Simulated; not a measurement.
# Li+ + NaH (NaLiH+): an exchange reaction of three atoms

Aim: map the energy of Li+ + NaH (the system Li + HNa), charge +1 over two coordinates, and find its wells, ridges and stiffness.

Method: RKS B3LYP-D4/aug-cc-pVTZ; program: unnamed code.

### 1 The part Li+ alone, at the geometry typed

input.yaml

```yaml
crystal:
  periodic: [false, false, false]
  atoms:
    - { symbol: Li, position_ang: [0.0, 0.0, 0.0] }
total_charge: 1
basis:
  gaussian: { orbitals: aug-cc-pVTZ }
hamiltonian:
  xc: { name: B3LYP }
```

Started as:

```sh
$ dft run input.yaml --threads 1 --pin off --max-ram 2560MiB --backend cpu --events-out ev --progress --plain --runs-dir out
```

The log of the run:

```text
Warning: RAYON_NUM_THREADS=1 ignored (pool sized by the plan → 1); use --threads N
Engine: dft, aarch64-unknown-linux-gnu
Functional definition: B3LYP
  parameter a0 = 0.2
  parameter ax = 0.72
  parameter ac = 0.81
  exchange = (1 - a0 - ax)*slater_x + ax*b88_x + a0*exact_x
  correlation = (1 - ac)*vwn_rpa_c + ac*lyp_c
154 factors; their error is unknown
mean field evaluation 1: about -198.2658 eV, gradient 1.7e-1 eV
mean field evaluation 2: about -198.2659 eV, gradient 2.5e-2 eV
mean field evaluation 4: about -198.2458 eV, gradient 4.1e-4 eV
mean field evaluation 8: about -198.2458 eV, gradient 3.1e-6 eV
mean field -198.24582527 eV, -7.2853997028 hartree, gradient 3.1e-6 eV, S^2 0.000000; 0 other end points of the search recorded, 0 dependent functions left out
reference -198.24587769 eV, -7.2854016293 hartree; 1, 1 occupied and 45, 45 virtual orbitals, 154 factors
Total energy: -198.24587769 eV, -7.2854016293 hartree
```

Run time: 0.26 s. Hardware: 1 thread of Arm Neoverse V2, shared host; peak memory 0.075 GiB.

### 2 Reference run: NaH, relaxed

input.yaml

```yaml
crystal:
  periodic: [false, false, false]
  atoms:
    - { symbol: Na, position_ang: [0.0, 0.0, 0.0] }
    - { symbol: H, position_ang: [1.97, 0.0, 0.0] }
basis:
  gaussian: { orbitals: aug-cc-pVTZ }
hamiltonian:
  xc: { name: B3LYP }
  dispersion: d4
output:
  forces: true
relax:
  f_tol: 0.003
  max_steps: 120
```

Started as:

```sh
$ dft run input.yaml --threads 1 --pin off --max-ram 2560MiB --backend cpu --events-out ev --progress --plain --runs-dir out
```

The log of the run, cut to the lines that bear on the results:

```text
Warning: RAYON_NUM_THREADS=1 ignored (pool sized by the plan → 1); use --threads N
[...]
[... 1 set-up line as earlier in the session ...]
[...]
379 factors; their error is unknown
[...]
mean field -4431.94015695 eV, -162.8707966910 hartree, gradient 3.8e-6 eV, S^2 0.000000; 0 other end points of the search recorded, 0 dependent functions left out
[...]
reference -4431.94037210 eV, -162.8708045977 hartree; 6, 6 occupied and 67, 67 virtual orbitals, 379 factors
relax step   1: F+E_penalty+E_count = -4431.96853490 eV  Δ(F+E_penalty+E_count) = +0.000e0 eV  max|allowed force component| = 3.592e-1 eV/Å  Δτ_max = 0.0000 Å  (25 SCF iters, accepted)
[...]
relax step   3: F+E_penalty+E_count = -4431.98498042 eV  Δ(F+E_penalty+E_count) = -7.304e-3 eV  max|allowed force component| = 3.076e-2 eV/Å  Δτ_max = 0.0237 Å  (27 SCF iters, accepted)
[...]
relax step   4: F+E_penalty+E_count = -4431.98507686 eV  Δ(F+E_penalty+E_count) = -9.644e-5 eV  max|allowed force component| = 1.106e-3 eV/Å  Δτ_max = 0.0033 Å  (22 SCF iters, accepted)
379 factors; their error is unknown
mean field -4431.95692947 eV, -162.8714130698 hartree, gradient 2.5e-5 eV, S^2 0.000000; 1 other end points of the search recorded, 0 dependent functions left out
[...]
reference -4431.95714258 eV, -162.8714209013 hartree; 6, 6 occupied and 67, 67 virtual orbitals, 379 factors
Total energy: -4431.98528996 eV, -162.8724552986 hartree
Atom 0 at     0.043498    -0.000000    -0.000000 Å, force     0.001106    -0.000000    -0.000000 eV/Å
Atom 1 at     1.926502     0.000000     0.000000 Å, force    -0.001106     0.000000    -0.000000 eV/Å
Dipole moment:    -1.260560     0.000000    -0.000000 e Å
```

Run time: 5.5 s. Hardware: 1 thread of Arm Neoverse V2, shared host; peak memory 0.12 GiB.

Step by step:

```csv
step,energy from step 1 (eV),largest force component (eV/Å)
1,0.0000,0.3592
2,-0.0091,0.2847
3,-0.0164,0.0308
4,-0.0165,0.0011
```

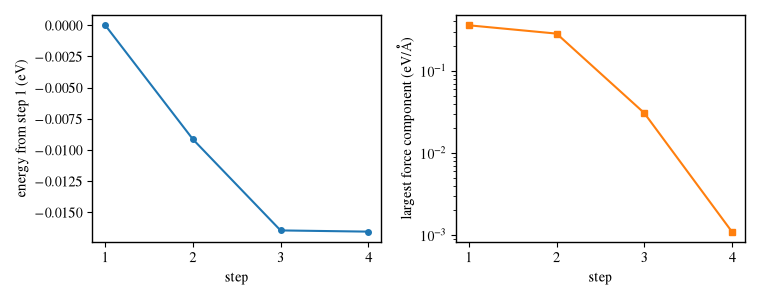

Energy and largest force along the relaxation.

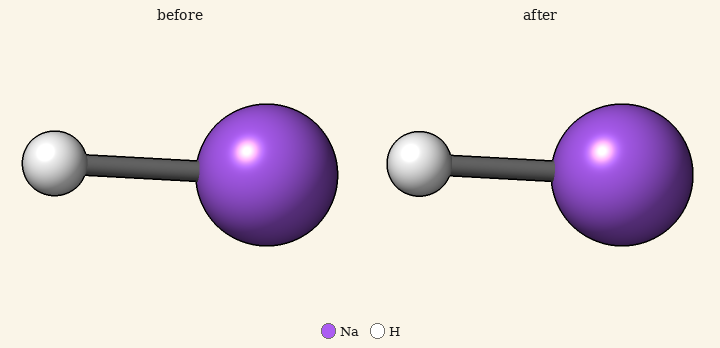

The geometry before (left) and after (right).

The bond:

```csv
bond,before (Å),after (Å),change (Å)
Na1–H2,1.970,1.883,-0.087
```

### 3 The grid

First coordinate, distance Li1–Na2: 14 values from 2.352 to 3.952 Å. Second coordinate, distance Na2–H3: 14 values from 1.576 to 3.176 Å.

Nothing else is relaxed (the angle Li1–Na2–H3 is fixed at 180 degrees). Energies count from Li with charge +1 far from the relaxed NaH (each part in its own basis). Points are written as (first, second).

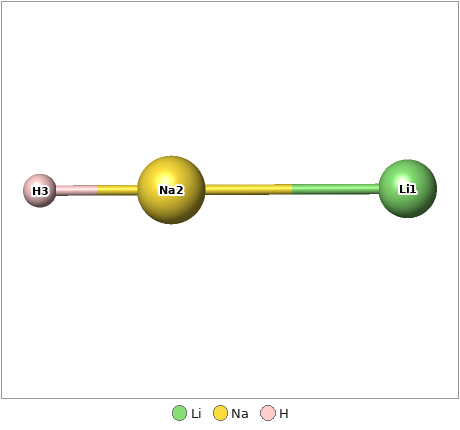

The geometry at (2.938 Å, 1.633 Å).

Of the runs on the grid, 3 are shown in the steps below; the others differ only in the two coordinates.

### 4 Point (2.938 Å, 1.633 Å)

input.yaml

```yaml
crystal:
  periodic: [false, false, false]
  atoms:
    - { symbol: Li, position_ang: [-2.938, 0.0, 0.0] }
    - { symbol: Na, position_ang: [0.0, 0.0, 0.0] }
    - { symbol: H, position_ang: [1.633, 0.0, 0.0] }
total_charge: 1
basis:
  gaussian: { orbitals: aug-cc-pVTZ }
hamiltonian:
  xc: { name: B3LYP }
  dispersion: d4
output:
  forces: true
```

Started as:

```sh
$ dft run input.yaml --threads 1 --pin off --max-ram 2560MiB --backend cpu --events-out ev --progress --plain --runs-dir out
```

The log of the run, cut to the lines that bear on the results:

```text
Warning: RAYON_NUM_THREADS=1 ignored (pool sized by the plan → 1); use --threads N
[...]
[... 1 set-up line as earlier in the session ...]
[...]
533 factors; their error is unknown
[...]
mean field -4629.29641776 eV, -170.1235055028 hartree, gradient 1.3e-5 eV, S^2 0.000000; 0 other end points of the search recorded, 0 dependent functions left out
[...]
reference -4629.29669493 eV, -170.1235156886 hartree; 7, 7 occupied and 112, 112 virtual orbitals, 533 factors
Total energy: -4629.32241481 eV, -170.1244608767 hartree
Atom 0 at    -2.938000     0.000000     0.000000 Å, force    -0.493309    -0.000000    -0.000000 eV/Å
Atom 1 at     0.000000     0.000000     0.000000 Å, force    -1.199782     0.000000     0.000000 eV/Å
Atom 2 at     1.633000     0.000000     0.000000 Å, force     1.693091    -0.000000    -0.000000 eV/Å
Dipole moment:    -2.530508     0.000000    -0.000000 e Å
```

Run time: 3 s. Hardware: 1 thread of Arm Neoverse V2, shared host; peak memory 0.17 GiB.

On the map this point reads 88 kJ/mol.

### 5 The run at (2.590 Å, 3.018 Å)

input.yaml

```yaml
crystal:
  periodic: [false, false, false]
  atoms:
    - { symbol: Li, position_ang: [-2.59, 0.0, 0.0] }
    - { symbol: Na, position_ang: [0.0, 0.0, 0.0] }
    - { symbol: H, position_ang: [3.018, 0.0, 0.0] }
total_charge: 1
basis:
  gaussian: { orbitals: aug-cc-pVTZ }
hamiltonian:
  xc: { name: B3LYP }
  dispersion: d4
output:
  forces: true
```

Started as:

```sh
$ dft run input.yaml --threads 1 --pin off --max-ram 2560MiB --backend cpu --events-out ev --progress --plain --runs-dir out
```

The log of the run, cut to the lines that bear on the results:

```text
Warning: RAYON_NUM_THREADS=1 ignored (pool sized by the plan → 1); use --threads N
[...]
[... 1 set-up line as earlier in the session ...]
[...]
533 factors; their error is unknown
[...]
mean field -4628.30152292 eV, -170.0869437919 hartree, gradient 2.9e-5 eV, S^2 0.000000; 0 other end points of the search recorded, 0 dependent functions left out
[...]
reference -4628.30179784 eV, -170.0869538950 hartree; 7, 7 occupied and 112, 112 virtual orbitals, 533 factors
Total energy: -4628.33030515 eV, -170.0880015194 hartree
Atom 0 at    -2.590000     0.000000     0.000000 Å, force    -1.078312    -0.000000     0.000000 eV/Å
Atom 1 at     0.000000     0.000000     0.000000 Å, force     1.900194     0.000000    -0.000000 eV/Å
Atom 2 at     3.018000     0.000000     0.000000 Å, force    -0.821882    -0.000000     0.000000 eV/Å
Dipole moment:    -1.988976    -0.000000     0.000000 e Å
```

It took 2.9 s on 1 thread of Arm Neoverse V2, shared host; peak memory 0.17 GiB.

On the map this point reads 183 kJ/mol.

### 6 Grid point (3.952 Å, 1.922 Å)

input.yaml

```yaml
crystal:
  periodic: [false, false, false]
  atoms:
    - { symbol: Li, position_ang: [-3.952, 0.0, 0.0] }
    - { symbol: Na, position_ang: [0.0, 0.0, 0.0] }
    - { symbol: H, position_ang: [1.922, 0.0, 0.0] }
total_charge: 1
basis:
  gaussian: { orbitals: aug-cc-pVTZ }
hamiltonian:
  xc: { name: B3LYP }
  dispersion: d4
output:
  forces: true
```

Started as:

```sh
$ dft run input.yaml --threads 1 --pin off --max-ram 2560MiB --backend cpu --events-out ev --progress --plain --runs-dir out
```

The log of the run, cut to the lines that bear on the results:

```text
Warning: RAYON_NUM_THREADS=1 ignored (pool sized by the plan → 1); use --threads N
[...]
[... 1 set-up line as earlier in the session ...]
[...]
533 factors; their error is unknown
[...]
mean field -4629.74947950 eV, -170.1401552149 hartree, gradient 1.6e-5 eV, S^2 0.000000; 0 other end points of the search recorded, 0 dependent functions left out
[...]
reference -4629.74976924 eV, -170.1401658624 hartree; 7, 7 occupied and 112, 112 virtual orbitals, 533 factors
Total energy: -4629.81708397 eV, -170.1426396332 hartree
Atom 0 at    -3.952000     0.000000     0.000000 Å, force    -0.119355    -0.000000    -0.000000 eV/Å
Atom 1 at     0.000000     0.000000     0.000000 Å, force     0.243351     0.000000     0.000000 eV/Å
Atom 2 at     1.922000     0.000000     0.000000 Å, force    -0.123996    -0.000000    -0.000000 eV/Å
Dipole moment:    -3.377510    -0.000000     0.000000 e Å
```

Run time: 2.9 s. Hardware: 1 thread of Arm Neoverse V2, shared host; peak memory 0.17 GiB.

That is 40 kJ/mol from the zero.

### 7 All points together

196 points were computed. Energies in kJ/mol, from Li with charge +1 far from the relaxed NaH (each part in its own basis):

| distance Na2–H3 (Å) ↓, distance Li1–Na2 (Å) → | 2.352 | 2.409 | 2.492 | 2.590 | 2.698 | 2.814 | 2.938 | 3.068 | 3.203 | 3.344 | 3.490 | 3.640 | 3.794 | 3.952 |
| --- | --- | --- | --- | --- | --- | --- | --- | --- | --- | --- | --- | --- | --- | --- |
| 3.176 | 226 | 218 | 207 | 195 | 185 | 176 | 168 | 162 | 157 | 152 | 142 | 127 | 121 | 120 |
| 3.018 | 214 | 206 | 195 | 183 | 173 | 164 | 157 | 150 | 145 | 139 | 129 | 114 | 108 | 107 |
| 2.864 | 201 | 193 | 182 | 171 | 161 | 152 | 144 | 137 | 132 | 127 | 117 | 101 | 95 | 94 |
| 2.714 | 188 | 179 | 168 | 157 | 147 | 138 | 131 | 124 | 119 | 113 | 104 | 88 | 81 | 80 |
| 2.568 | 174 | 165 | 155 | 144 | 134 | 125 | 117 | 111 | 106 | 100 | 92 | 77 | 69 | 66 |
| 2.427 | 160 | 152 | 141 | 130 | 121 | 112 | 104 | 98 | 93 | 88 | 82 | 72 | 61 | 55 |
| 2.292 | 147 | 139 | 129 | 118 | 109 | 100 | 93 | 86 | 81 | 76 | 71 | 65 | 59 | 53 |
| 2.162 | 136 | 128 | 118 | 108 | 98 | 90 | 83 | 76 | 71 | 66 | 61 | 56 | 53 | 50 |
| 2.038 | 128 | 120 | 110 | 100 | 90 | 82 | 75 | 69 | 63 | 59 | 53 | 49 | 46 | 43 |
| 1.922 | 123 | 115 | 105 | 95 | 86 | 78 | 71 | 65 | 60 | 55 | 50 | 45 | 42 | 40 |
| 1.814 | 122 | 115 | 105 | 95 | 86 | 78 | 71 | 65 | 60 | 56 | 51 | 46 | 43 | 41 |
| 1.716 | 127 | 120 | 110 | 101 | 92 | 84 | 77 | 71 | 67 | 62 | 57 | 52 | 50 | 48 |
| 1.633 | 136 | 129 | 120 | 110 | 102 | 94 | 88 | 82 | 77 | 73 | 68 | 63 | 61 | 59 |
| 1.576 | 147 | 140 | 130 | 121 | 113 | 105 | 99 | 93 | 89 | 84 | 79 | 75 | 72 | 70 |

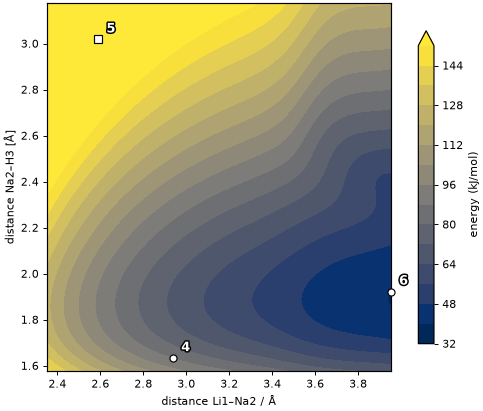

The map; numbers mark the steps of this session that print a point's run. Drawn: filled contours, one colour for all values above the top of the scale. Between grid points the surface is interpolated.

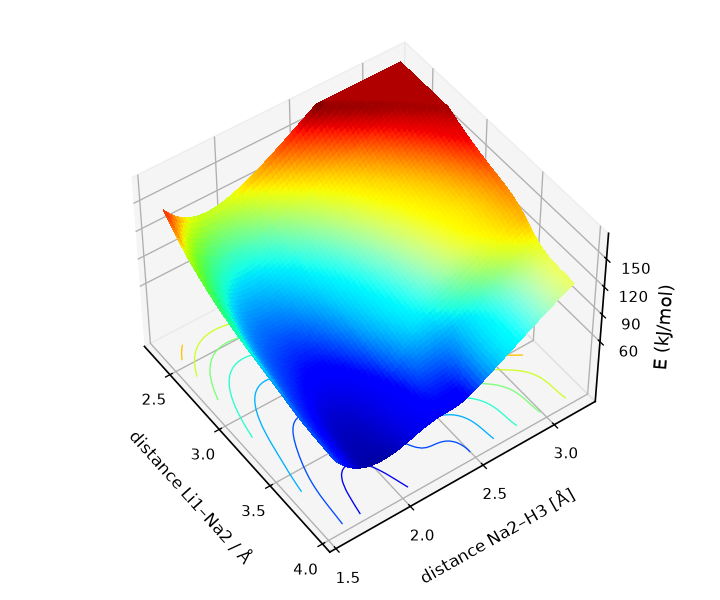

The same map in relief. Drawn: a relief with its contours projected below, the highest walls cut off.

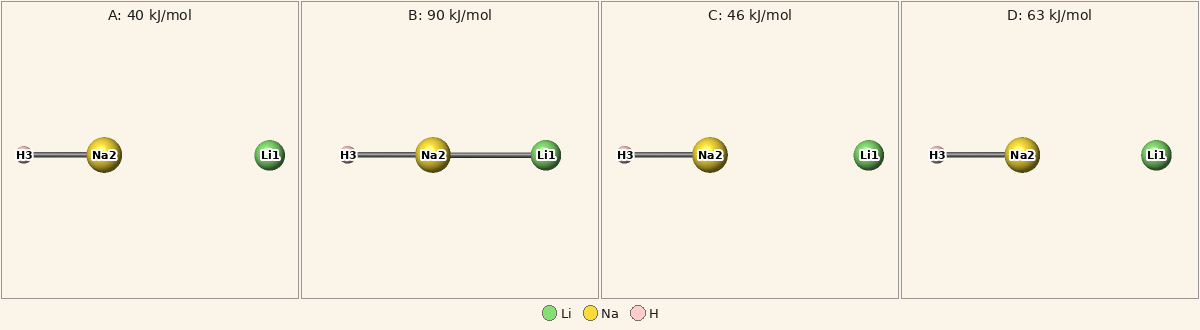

Structures on the grid, at one scale: A at (3.952 Å, 1.922 Å); B at (2.698 Å, 2.038 Å); C at (3.794 Å, 2.038 Å); D at (3.203 Å, 2.038 Å).

On the same grid, largest force on an atom (eV/Å):

```
distance Na2–H3 (Å) ↓, distance Li1–Na2 (Å) →  2.352  2.409  2.492  2.590  2.698  2.814  2.938  3.068  3.203  3.344  3.490  3.640  3.794  3.952
                                        3.176   2.41   2.25   2.04   1.83   1.63   1.46   1.31   1.20   1.13   1.20   1.82   1.52   0.96   0.83
                                        3.018   2.48   2.32   2.11   1.90   1.70   1.53   1.39   1.28   1.21   1.28   1.91   1.60   1.04   0.91
                                        2.864   2.53   2.38   2.17   1.96   1.77   1.60   1.46   1.35   1.28   1.35   1.96   1.67   1.11   0.98
                                        2.714   2.57   2.42   2.21   2.01   1.82   1.65   1.51   1.40   1.32   1.37   1.90   1.69   1.14   1.02
                                        2.568   2.59   2.43   2.23   2.03   1.84   1.67   1.53   1.42   1.34   1.34   1.63   1.56   1.11   1.00
                                        2.427   2.56   2.40   2.21   2.00   1.82   1.65   1.51   1.40   1.32   1.29   1.37   1.16   0.78   0.71
                                        2.292   2.45   2.30   2.11   1.91   1.72   1.56   1.42   1.31   1.22   1.20   1.24   1.05   0.70   0.30
                                        2.162   2.32   2.17   1.97   1.77   1.59   1.43   1.29   1.18   1.10   1.07   1.12   0.97   0.83   0.69
                                        2.038   2.09   1.94   1.75   1.55   1.37   1.20   1.07   0.96   0.87   0.84   0.89   0.75   0.64   0.59
                                        1.922   1.73   1.58   1.39   1.19   1.01   0.85   0.71   0.60   0.52   0.49   0.53   0.39   0.29   0.24
                                        1.814   1.43   1.30   1.12   0.95   0.79   0.64   0.52   0.42   0.35   0.36   0.39   0.37   0.38   0.38
                                        1.716   1.41   1.27   1.10   0.93   0.92   0.94   0.96   0.98   0.99   1.01   1.02   1.03   1.03   1.04
                                        1.633   1.57   1.58   1.60   1.62   1.65   1.67   1.69   1.71   1.73   1.75   1.76   1.77   1.78   1.79
                                        1.576   2.19   2.21   2.23   2.25   2.28   2.30   2.32   2.34   2.36   2.38   2.40   2.41   2.42   2.44
```

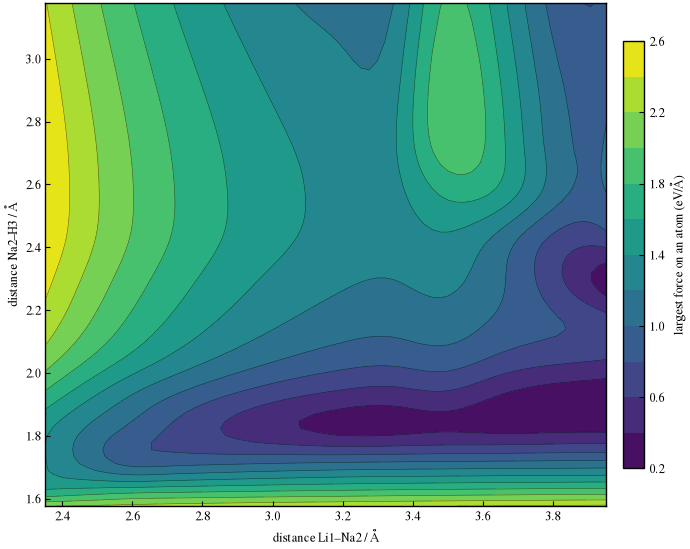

The largest force on an atom over the grid. In the figure: filled contours. Between grid points the surface is interpolated.

### 8 Outcome

| quantity | value |
| --- | --- |
| lowest point | (3.952 Å, 1.922 Å), 40 kJ/mol |
| highest computed point | (2.352 Å, 3.176 Å), 186 kJ/mol above the lowest |
| largest force on an atom (eV/Å) | 0.24 at (3.952 Å, 1.922 Å) to 2.59 at (2.352 Å, 2.568 Å); 0.24 at the lowest point |
| time for the whole task | 10 min on 1 thread, shared host |

The lowest computed point is at (3.952 Å, 1.922 Å), 40 kJ/mol from Li with charge +1 far from the relaxed NaH (each part in its own basis). It lies at the edge of the scanned range, so the true minimum may lie outside. The highest computed point, (2.352 Å, 3.176 Å), lies 186 kJ/mol above the lowest. The reference is spin-restricted, so regions with a bond pulled apart lie too high.
